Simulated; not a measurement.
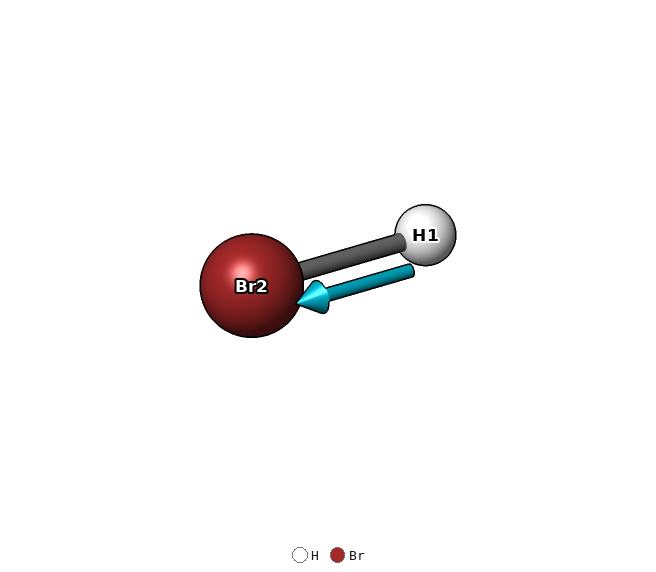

The arrows show one normal mode. Harmonic vibrations computed with RKS PBE0-D4/def2-TZVP at a stationary point of the same level.

> What kind of motion is it?

Mostly Br–H stretching.

> At what wavenumber does it lie?

2667 cm⁻¹; it is mode 1 of 1 counted from the lowest.

Time and hardware: the PBE0-D4/def2-TZVP vibrational analysis behind this (2 atoms in its input) took 5.5 s (wall time) on 4 threads of Intel Xeon at 2.5 GHz. The host was shared, and the program was a development build.
